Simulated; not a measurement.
# H started at a bond centre in perovskite SrZrO3, 41 atoms, charge 0, part 3 of 3

PAW. The steps go on from the part before.

### Step 4. Single point with r²SCAN

The input, in.yaml:

```yaml
crystal:
  lattice:
    - [8.260000, 0.000000, 0.000000]
    - [0.000000, 8.260000, 0.000000]
    - [0.000000, 0.000000, 8.260000]
  atoms:
    - { symbol: Sr, position: [0.987312, 0.003622, 0.990599] }
    - { symbol: Sr, position: [0.987212, 0.993971, 0.479283] }
    - { symbol: Sr, position: [0.015393, 0.500138, 0.008285] }
    - { symbol: Sr, position: [0.011017, 0.507187, 0.518404] }
    - { symbol: Sr, position: [0.490304, 0.003189, 0.986974] }
    - { symbol: Sr, position: [0.482789, 0.999001, 0.489366] }
    - { symbol: Sr, position: [0.512640, 0.499482, 0.018007] }
    - { symbol: Sr, position: [0.532483, 0.506514, 0.515012], spin: 0.111 }
    - { symbol: Zr, position: [0.252479, 0.253053, 0.252952], spin: 0.111 }
    - { symbol: Zr, position: [0.253882, 0.248032, 0.754339], spin: 0.111 }
    - { symbol: Zr, position: [0.250569, 0.751251, 0.248108] }
    - { symbol: Zr, position: [0.253852, 0.750031, 0.751177] }
    - { symbol: Zr, position: [0.752924, 0.251376, 0.251308] }
    - { symbol: Zr, position: [0.753657, 0.250258, 0.750617] }
    - { symbol: Zr, position: [0.750596, 0.752210, 0.248737] }
    - { symbol: Zr, position: [0.753212, 0.753145, 0.752193] }
    - { symbol: O, position: [0.285595, 0.283536, 0.002333] }
    - { symbol: O, position: [0.218574, 0.183011, 0.504919], spin: 0.111 }
    - { symbol: O, position: [0.290148, 0.713297, 0.999553] }
    - { symbol: O, position: [0.215091, 0.781452, 0.499576] }
    - { symbol: O, position: [0.723433, 0.212434, 0.000660] }
    - { symbol: O, position: [0.783312, 0.294442, 0.501349] }
    - { symbol: O, position: [0.716489, 0.791828, 0.000118] }
    - { symbol: O, position: [0.787764, 0.714224, 0.500350] }
    - { symbol: O, position: [0.001631, 0.209032, 0.222372] }
    - { symbol: O, position: [0.004357, 0.288478, 0.782521] }
    - { symbol: O, position: [0.999609, 0.794911, 0.215788] }
    - { symbol: O, position: [0.003041, 0.712263, 0.784282] }
    - { symbol: O, position: [0.502654, 0.290374, 0.278547], spin: 0.111 }
    - { symbol: O, position: [0.503580, 0.211010, 0.719890], spin: 0.111 }
    - { symbol: O, position: [0.500875, 0.710730, 0.284916] }
    - { symbol: O, position: [0.503513, 0.786596, 0.711971] }
    - { symbol: O, position: [0.296800, 0.000311, 0.222555] }
    - { symbol: O, position: [0.228511, 0.998184, 0.800621] }
    - { symbol: O, position: [0.190467, 0.503492, 0.259494], spin: 0.111 }
    - { symbol: O, position: [0.281557, 0.498152, 0.711607], spin: 0.111 }
    - { symbol: O, position: [0.720736, 0.001648, 0.296905] }
    - { symbol: O, position: [0.799676, 0.001187, 0.723007] }
    - { symbol: O, position: [0.778226, 0.502261, 0.204958] }
    - { symbol: O, position: [0.710628, 0.501704, 0.780469] }
    - { symbol: H, position: [0.285166, 0.377763, 0.469310], spin: 0.111 }
  symmetry: { detect: false }
kpoints:
  mp_grid: { grid: [1, 1, 1], shift: [0.25, 0.25, 0.25] }
hamiltonian:
  xc: r2scan
magnetization:
  spin_polarized: true
scf:
  occupations: { method: fermi_dirac, width: 0.01 }
output:
  forces: true
  eigenvalues: true
  populations: true
  eigenstates: { kpoints: [[0.25, 0.25, 0.25]], e_range: [-6.0, 6.0], localisation: true }
  write_density: true
  write_potential: true
  elf: true
  volumetric_format: npy
```

On the command line:

```bash
$ dft run in.yaml --threads 2 --pin off --max-ram 30400MiB --runs-dir r --events-out ev --progress --plain --backend cuda --devices 0, --max-vram 18GiB
```

Output:

```text
Pseudopotentials: kind: paw
Functional definition: r2SCAN
  parameter k0 = 0.174
  parameter k1 = 0.065
  parameter a1 = 4.9479
  exchange = r2scan_x(k0 = k0, k1 = k1, a1 = a1)
  correlation = r2scan_c
Crystal: 41 atoms, lattice volume = 563.560 Å³
Basis set: ecut = 500 eV, 14243 PW (Γ), exchange–correlation on 256×256×256 points (64 copies of the dense FFT grid, shifted against one another)
Bands: 202, of which v1, the nominal top of the filled ones, is band 161 counted from 1 (160 counted from 0)
Symmetry: 1 space group operations
k-points: 1
Non-local potential: Sr, projectors of the file, l = 0: 3, l = 1: 2, l = 2: 2
Non-local potential: Zr, projectors of the file, l = 0: 3, l = 1: 2, l = 2: 2, l = 3: 2
Non-local potential: O, projectors of the file, l = 0: 2, l = 1: 2, l = 2: 1
Non-local potential: H, projectors of the file, l = 0: 2, l = 1: 1
PAW form: soft (Blöchl's): semilocal exchange-correlation on the pseudo side does not see the compensation charge
PAW frozen core: Sr, regenerated for the run's functional (the file was generated under x = pbe(κ = 0.804, μ = 0.2195149727645171), c = pbe(β = 0.06672455060314922))
PAW frozen core: Zr, regenerated for the run's functional (the file was generated under x = pbe(κ = 0.804, μ = 0.2195149727645171), c = pbe(β = 0.06672455060314922))
PAW frozen core: O, regenerated for the run's functional (the file was generated under x = pbe(κ = 0.804, μ = 0.2195149727645171), c = pbe(β = 0.06672455060314922))
PAW one-centre angular grid: Sr, 302 points (default); XC on 160 Gauss nodes
PAW one-centre angular grid: Zr, 590 points (default); XC on 160 Gauss nodes
PAW one-centre angular grid: O, 302 points (default); XC on 160 Gauss nodes
PAW one-centre angular grid: H, 302 points (default); XC on 160 Gauss nodes
Initial density: superposition of atomic densities (chi_scale 0.1, normalization cell, long waves kept (reshape's long-wave potential 0.03 eV rms))
Starting moments: Σ|m| = 0.999 μB on 9 of 41 sites
Initial wavefunctions: pseudopotential atomic-orbital guess
Functional: x = r2scan, c = r2scan; τ floored in thin density (d = 2e-4 eV/Å³)
SCF iter   1: F=—  HF=-75730.730881 eV  |F-HF|=—  |Δ(HF+E_count)|=         —  Δρ=2.85e-2 (↑2.75e-2 ↓2.85e-2)  dr2=1.43e1  dr2_τ=4.93e-1  dr2_m=1.64e-1  M=1.000 μB ∫|m|=1.082 μB  β_m=1.00  ethr=3.10e-3  ⟨swp⟩=7.5  Hψ=2000  notcnv=0  defer=39
Mixer restart at iter 1: flushing history
[... from here the SCF cycle lines were not kept, up to the last twenty ...]
preconditioner: auto → Resta (q_TF=auto, 2.484 Å⁻¹)  ε∞=4.0  [insulator: Δε(μ)=0.338 eV  Ē_g=13.969 eV  σ=0.010 eV  W_gap=1.00  n_scr=146 (ndim 8)  ℏωp=24.3 eV  f_vac=0.000  D(μ)=0.00/eV (n_scr^D=0)  ε∞_Penn≈4.0]
spin=Collinear: Resta preconditioning applied to the charge; magnetization (m = ρ↑ − ρ↓) channel mixes plain (no charge-response kernel on spin).
SCF iter   2: F=—  HF=-75732.805765 eV  |F-HF|=—  |Δ(HF+E_count)|=    2.07e0  Δρ=1.86e-2 (↑1.86e-2 ↓1.85e-2)  dr2=6.65e0  dr2_τ=8.10e-2  dr2_m=1.71e-2  M=1.000 μB ∫|m|=1.142 μB  β_m=1.00  ethr=3.10e-3  ⟨swp⟩=2.5  Hψ=673  notcnv=0  defer=70  κ⁻¹=1.0e0(r=1)
SCF iter   3: F=—  HF=-75737.546048 eV  |F-HF|=—  |Δ(HF+E_count)|=    4.74e0  Δρ=1.13e-2 (↑1.13e-2 ↓1.13e-2)  dr2=2.63e0  dr2_τ=3.19e-2  dr2_m=3.05e-3  M=1.000 μB ∫|m|=1.176 μB  β_m=1.00  ethr=2.07e-3  ⟨swp⟩=2.5  Hψ=518  notcnv=0  defer=70  κ⁻¹=9.6e-2(r=2)
SCF iter   4: F=—  HF=-75741.287697 eV  |F-HF|=—  |Δ(HF+E_count)|=    3.74e0  Δρ=5.04e-3 (↑5.04e-3 ↓5.03e-3)  dr2=5.63e-1  dr2_τ=6.48e-3  dr2_m=4.26e-4  M=1.000 μB ∫|m|=1.140 μB  β_m=1.00  ethr=8.21e-4  ⟨swp⟩=3.0  Hψ=667  notcnv=0  defer=70  κ⁻¹=3.2e-2(r=3)
SCF iter   5: F=—  HF=-75741.551637 eV  |F-HF|=—  |Δ(HF+E_count)|=   2.64e-1  Δρ=2.97e-3 (↑2.97e-3 ↓2.92e-3)  dr2=1.12e-1  dr2_τ=2.13e-3  dr2_m=1.95e-4  M=1.000 μB ∫|m|=1.125 μB  β_m=1.00  ethr=1.75e-4  ⟨swp⟩=3.0  Hψ=714  notcnv=0  defer=70  κ⁻¹=3.9e-3(r=4)
SCF iter   6: F=—  HF=-75741.590097 eV  |F-HF|=—  |Δ(HF+E_count)|=         —  Δρ=1.09e-3 (↑1.05e-3 ↓1.09e-3)  dr2=1.67e-2  dr2_τ=4.28e-4  dr2_m=1.05e-4  M=1.000 μB ∫|m|=1.125 μB  β_m=1.00  ethr=3.50e-5  ⟨swp⟩=2.0  Hψ=610  notcnv=0  defer=70
Mixer restart at iter 6: flushing history
SCF iter   7: F=—  HF=-75741.598774 eV  |F-HF|=—  |Δ(HF+E_count)|=   8.68e-3  Δρ=7.90e-4 (↑7.84e-4 ↓7.90e-4)  dr2=9.45e-3  dr2_τ=1.79e-4  dr2_m=2.93e-6  M=1.000 μB ∫|m|=1.123 μB  β_m=1.00  ethr=5.19e-6  ⟨swp⟩=1.5  Hψ=483  notcnv=0  defer=70  κ⁻¹=1.0e0(r=1)
SCF iter   8: F=—  HF=-75741.610477 eV  |F-HF|=—  |Δ(HF+E_count)|=   1.17e-2  Δρ=1.99e-4 (↑1.84e-4 ↓1.99e-4)  dr2=6.59e-4  dr2_τ=1.18e-5  dr2_m=1.47e-5  M=1.000 μB ∫|m|=1.122 μB  β_m=1.00  ethr=2.94e-6  ⟨swp⟩=2.5  Hψ=611  notcnv=0  defer=70  κ⁻¹=2.0e-2(r=2)
SCF iter   9: F=—  HF=-75741.611061 eV  |F-HF|=—  |Δ(HF+E_count)|=   5.84e-4  Δρ=1.24e-4 (↑1.17e-4 ↓1.24e-4)  dr2=2.22e-4  dr2_τ=3.53e-6  dr2_m=4.86e-7  M=1.000 μB ∫|m|=1.123 μB  β_m=1.00  ethr=2.05e-7  ⟨swp⟩=2.0  Hψ=599  notcnv=0  defer=70  κ⁻¹=6.0e-3(r=3)
SCF iter  10: F=—  HF=-75741.611122 eV  |F-HF|=—  |Δ(HF+E_count)|=   6.08e-5  Δρ=5.91e-5 (↑5.91e-5 ↓5.52e-5)  dr2=5.11e-5  dr2_τ=8.78e-7  dr2_m=4.79e-7  M=1.000 μB ∫|m|=1.123 μB  β_m=1.00  ethr=6.91e-8  ⟨swp⟩=2.5  Hψ=696  notcnv=0  defer=70  κ⁻¹=1.8e-3(r=4)
SCF iter  11: F=—  HF=-75741.611137 eV  |F-HF|=—  |Δ(HF+E_count)|=   1.49e-5  Δρ=1.53e-5 (↑1.37e-5 ↓1.53e-5)  dr2=3.36e-6  dr2_τ=8.15e-8  dr2_m=6.44e-8  M=1.000 μB ∫|m|=1.123 μB  β_m=1.00  ethr=1.59e-8  ⟨swp⟩=2.0  Hψ=645  notcnv=0  defer=70  κ⁻¹=1.7e-4(r=5)
SCF iter  12: F=—  HF=-75741.611140 eV  |F-HF|=—  |Δ(HF+E_count)|=   3.36e-6  Δρ=9.93e-6 (↑9.11e-6 ↓9.93e-6)  dr2=1.32e-6  dr2_τ=3.15e-8  dr2_m=5.20e-9  M=1.000 μB ∫|m|=1.123 μB  β_m=1.00  ethr=1.05e-9  ⟨swp⟩=2.0  Hψ=544  notcnv=0  defer=70  κ⁻¹=3.5e-5(r=6)
SCF iter  13: F=—  HF=-75741.611143 eV  |F-HF|=—  |Δ(HF+E_count)|=   2.26e-6  Δρ=2.80e-6 (↑2.68e-6 ↓2.80e-6)  dr2=9.51e-8  dr2_τ=2.69e-9  dr2_m=3.56e-9  M=1.000 μB ∫|m|=1.123 μB  β_m=1.00  ethr=4.12e-10  ⟨swp⟩=2.0  Hψ=725  notcnv=0  defer=70  κ⁻¹=5.6e-6(r=7)
SCF iter  14: F=-75741.611143 eV  HF=-75741.611143 eV  |F-HF|=7.48e-9  |Δ(HF+E_count)|=   1.15e-7  Δρ=1.42e-6 (↑1.35e-6 ↓1.42e-6)  dr2=2.75e-8  dr2_τ=6.09e-10  dr2_m=2.86e-10  M=1.000 μB ∫|m|=1.123 μB  ethr=2.96e-11  ⟨swp⟩=18.5  Hψ=3960  notcnv=0
SCF 1 converged in 14 iterations: F = -75741.611143 eV  dr2 = 2.75e-8
this state was not tested for a lower state beside it, because the mixer in use, unlike msr1, does not test its closes by its own steps (another_mixer; see scf.mixing.algorithm and scf.lower_state_search)
NSCF: frozen V_eff on 1 k-points
SCF converged after 14 iterations
Magnetization: 1.0000 μB (161.0000 up, 160.0000 down)
Absolute magnetization: 1.1244 μB (∫|ρ↑−ρ↓|, with the PAW one-centre terms)
Spin contamination: 0.0073 ħ² per cell (⟨S²⟩ above its minimum at these occupations)
Per-site moments (μB) at R_I (Å): [(1.7176634148310282e-5, 1.0462985714910906), (0.0048946304140985155, 1.0217302635989685), (0.002520498124521177, 1.043353786237737), (0.0009598433883602134, 1.0392512888511996), (0.00014016248849698325, 1.038794970819717), (-2.7373277116394197e-5, 1.0427911750354735), (4.048089092735684e-5, 1.053276234827991), (0.012920973842353327, 0.9626985224962314), (0.010062 [...]
Free energy (F): -75741.611143 eV
Harris-Foulkes:  -75741.611143 eV  (|F-HF|=7.48e-9)
Internal energy: -75741.611143 eV  (E = F + TS)
E sigma→0 (E₀):  -75741.611143 eV
Fermi energy:    10.899086 eV
--- Per-component energies (eV) ---
  E_band       = -1588.005515
  E_kinetic    = 8904.087430
  E_local      = -17809.465730  (includes V_loc(G=0)·N_el)
  E_nonlocal   = 3344.460341
  E_hartree    = 5593.610521
  E_xc         = -4360.780448
  E_vxc        = -5710.199810  (∫ρ·V_xc dr)
  E_paw        = -49317.785035  (= ΣΔE_a)
  E_vpaw       = -1845.758556  (= ΣTr[D̂ρ^β])
  E_aug_tail   = 0.024116  (compensation charges beyond the density's cutoff)
  E_vtau       = 341.628151  (kinetic-family band-sum trace: ∫τ·v_τ [+ j·A + Jᵃ·Aᵃ] dr)
  E_ewald      = -22092.509530
  E_core_change = -3.252807  (= ΣΔE_core)
  E_smearing   = -0.000000  (= −TS)
  E_closure    = -0.000000  (closes the sum)
  Σ components = -75741.611143   (vs F -75741.611143, Δ=0.00e0)
--- Forces (eV/Å), atoms counted from 1 ---
  atom   1  Sr     0.01504282    -0.00611265    -0.00257502
  atom   2  Sr     0.00929530     0.00349563     0.03169018
  atom   3  Sr    -0.00765729     0.00121813    -0.01664123
  atom   4  Sr     0.01483889    -0.01954830    -0.01705442
  atom   5  Sr     0.01724579    -0.00502970     0.00658573
  atom   6  Sr     0.02053619    -0.00507336     0.01274531
  atom   7  Sr    -0.02113998    -0.00129329    -0.02935598
  atom   8  Sr    -0.03480955    -0.00239222     0.00536938
  atom   9  Zr    -0.03137298    -0.02946562    -0.06913498
  atom  10  Zr     0.00184748     0.05102109    -0.01228851
  atom  11  Zr    -0.00172564    -0.03279465    -0.00850386
  atom  12  Zr     0.00297298    -0.03901617     0.01215673
  atom  13  Zr    -0.00377162     0.00474473    -0.00809686
  atom  14  Zr     0.00042591    -0.00102468     0.00839849
  atom  15  Zr     0.00723374    -0.00964319    -0.00621195
  atom  16  Zr    -0.00206288    -0.00246704     0.01065157
  atom  17  O     -0.01080805    -0.03126292    -0.00175016
  atom  18  O     -0.01813930     0.02690822    -0.02469482
  atom  19  O     -0.01296632     0.03256765    -0.00443694
  atom  20  O      0.00986952    -0.00785562     0.00386482
  atom  21  O      0.00336551     0.01581655     0.00724732
  atom  22  O      0.00701111    -0.02674206    -0.00959180
  atom  23  O      0.00969026    -0.01809658     0.00701746
  atom  24  O     -0.01417203     0.02298615    -0.00850158
  atom  25  O      0.02345543     0.01738285     0.00433447
  atom  26  O     -0.01240712    -0.02424581    -0.01402571
  atom  27  O     -0.00077172    -0.01853884     0.00069685
  atom  28  O     -0.01587342     0.02903312    -0.00737075
  atom  29  O     -0.01497181    -0.01247585     0.00769202
  atom  30  O      0.01435908     0.01678732    -0.01107790
  atom  31  O     -0.00992247     0.01525622    -0.00041821
  atom  32  O      0.01787495    -0.00754533     0.01274248
  atom  33  O     -0.03156798     0.02696754    -0.01056838
  atom  34  O     -0.01281318     0.00065297    -0.02234890
  atom  35  O      0.01848110    -0.01959788    -0.02137177
  atom  36  O      0.01170915     0.03529170     0.10344655
  atom  37  O     -0.00938808     0.00408902    -0.02988448
  atom  38  O     -0.02869383     0.00503913    -0.01048886
  atom  39  O      0.00946901     0.00038670     0.03580786
  atom  40  O      0.03536251    -0.00268051     0.00700340
  atom  41  H      0.04492928     0.01322553     0.06891256
  max |Σ_I F_I| component: 3.20e-5 eV/Å
--- Band table (eV) ---
  k-point 0 ↑: bands = [... 148 lower levels ..., "7.8232", "7.8390", "7.9252", "7.9410", "7.9790", "7.9994", "8.1606", "8.2005", "8.2294", "8.3089", "8.3318", "8.3644", "9.8911", "13.1813", "13.2817", "13.2925", "13.4022", "13.4410", "13.5417", "14.0848", "14.1379", "14.1708", "14.2077", "14.2434", ... 30 higher levels ...]
[... 1 line left out ...]
--- Löwdin populations: 41 sites ---
  site symbol       q [e]    m [muB]
     0     Sr      8.2407     0.0009
     1     Sr      8.2411     0.0027
     2     Sr      8.2410     0.0013
     3     Sr      8.2426     0.0013
     4     Sr      8.2412     0.0000
     5     Sr      8.2442     0.0013
     6     Sr      8.2419     0.0002
     7     Sr      8.2431     0.0089
     8     Zr     10.6674     0.0336
     9     Zr     10.6265    -0.0112
    10     Zr     10.6341     0.0028
    11     Zr     10.6365     0.0044
    12     Zr     10.6382     0.0028
    13     Zr     10.6366     0.0001
    14     Zr     10.6419     0.0004
    15     Zr     10.6431    -0.0001
    16      O      6.9005    -0.0014
    17      O      6.8802     0.2701
    18      O      6.9166     0.0021
    19      O      6.9317     0.0014
    20      O      6.9247     0.0006
    21      O      6.9282     0.0002
    22      O      6.9147    -0.0000
    23      O      6.9490     0.0034
    24      O      6.9242     0.0003
    25      O      6.9254    -0.0001
    26      O      6.9317     0.0005
    27      O      6.9304    -0.0001
    28      O      6.9080     0.0196
    29      O      6.9217     0.0003
    30      O      6.9299    -0.0004
    31      O      6.9273     0.0000
    32      O      6.9328    -0.0001
    33      O      6.9239     0.0024
    34      O      6.9114     0.0915
    35      O      6.9099     0.0341
    36      O      6.9345     0.0003
    37      O      6.9214     0.0000
    38      O      6.9310     0.0000
    39      O      6.9416     0.0008
    40      H      1.1122     0.5084
  spilling = 0.008340 (of n_electrons = 321.000000)
```

Run time: 25 s. Hardware: 1 × NVIDIA H100 80GB HBM3 with 2 threads of AMD EPYC 7R13, shared host; peak host memory 2.1 GiB.

Top filled level 9.891 eV, lowest empty level 11.907 eV: 2.02 eV apart at the single k point (¼, ¼, ¼).

Frontier states and how far they spread:

| level (eV) | spin | filling | atoms sharing it | main element | its share | largest atom |
| --- | --- | --- | --- | --- | --- | --- |
| 0.00 | up | 1.00 | 4.7 | O | 0.56 | H41 (0.35) |
| 2.02 | down | 0.00 | 4.9 | O | 0.42 | H41 (0.37) |

The largest force by r²SCAN is 0.11 eV/Å, on O36: the geometry is not this level's minimum.

Largest Löwdin moments: H41 +0.51, O18 +0.27, O35 +0.09, O36 +0.03, Zr9 +0.03.

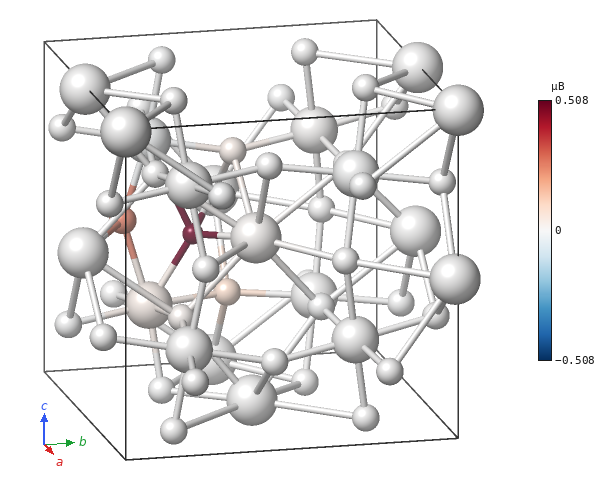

The cell with each atom coloured by its Löwdin moment.

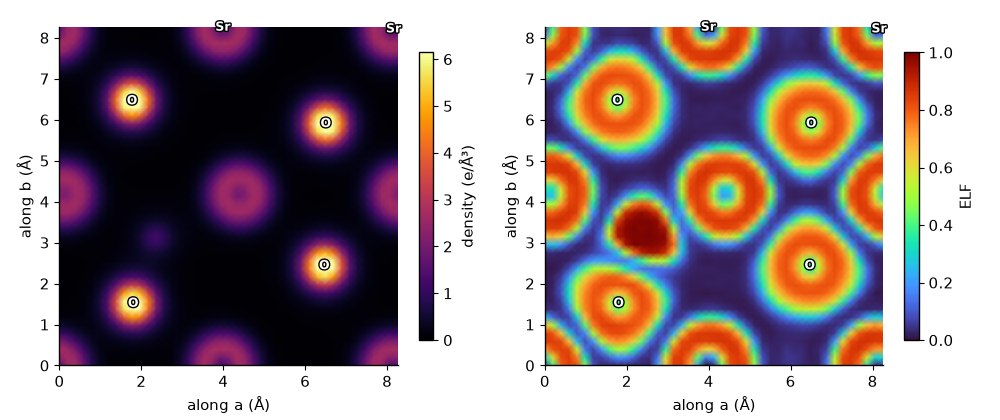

Density (left) and ELF (right) in a lattice plane of the grid's cell (edges 8.26 and 8.26 Å, at 0.489 of the third edge), which holds Sr and O. Only atoms in the plane are labelled; the density scale stops at 6.14 e/Å³. Both are smooth fields of the valence electrons: close to the nuclei they are not physical.

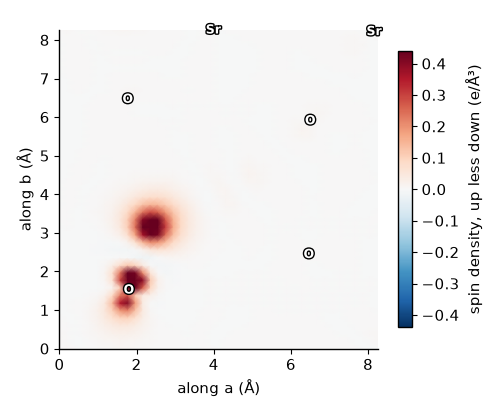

Spin density in a lattice plane of the grid's cell (edges 8.26 and 8.26 Å, at 0.489 of the third edge), which holds Sr and O.

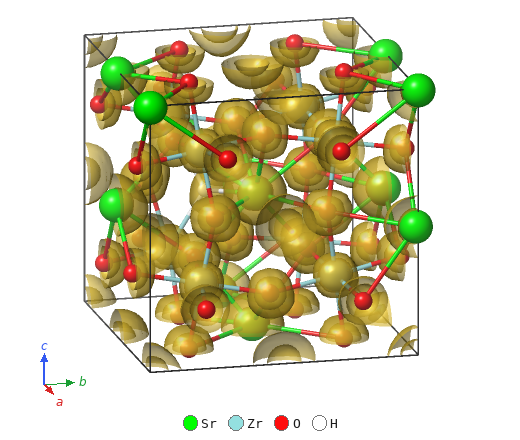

Surface of ELF = 0.80, drawn in one cell.

Outside the cores ELF peaks at 1.00 at H; 0.86 in the shell around O, 0.6 Å from O; 0.83 beside O, off the lines to its neighbours, 0.7 Å from O.

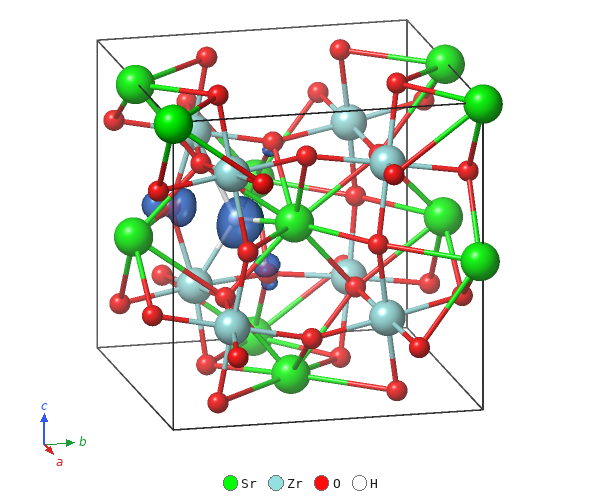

Spin density, surfaces at ±0.117 e/Å³ (up blue, down orange).

### Step 5. Summary of results

This closing draws on all 3 parts.

```
             level           time  top filled to lowest empty (eV)  moment (μB)
PBEsol, relaxation  2.6 min (GPU)                             1.14         1.00
             HSE06     61 s (GPU)                             2.87         1.00
            r²SCAN     25 s (GPU)                             2.02         1.00
```

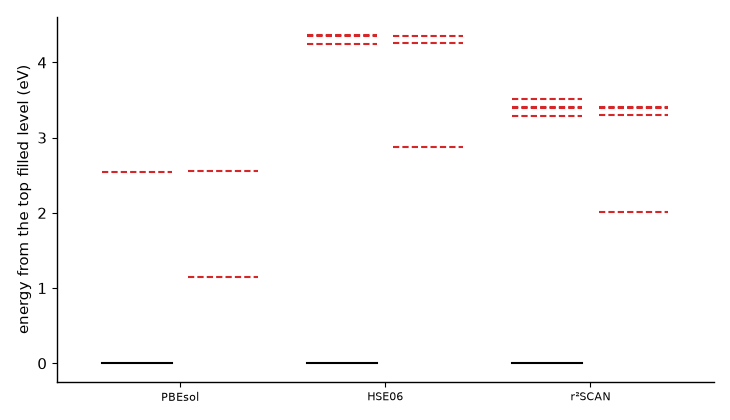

Levels near the gap by PBEsol, HSE06, r²SCAN: filled black, empty red and dashed, spin up left and down right.

| quantity | value |
| --- | --- |
| relaxation | 13 recorded steps, 4.35 eV gained |
| largest shift | 0.82 Å (H41) |
| largest local moment | +0.51 μB on H |

**Reading.** The relaxation lowers the energy by 4.35 eV; the largest shift is 0.82 Å (H41). At the same k points, PBEsol gives a spacing 1.73 eV smaller and r²SCAN gives a spacing 0.86 eV smaller than the 2.87 eV of HSE06. In a defect cell this spacing can involve defect levels, so it need not be the gap. Exact exchange costs time: HSE06 ran about 2.4 times as long as r²SCAN on the same kind of device.
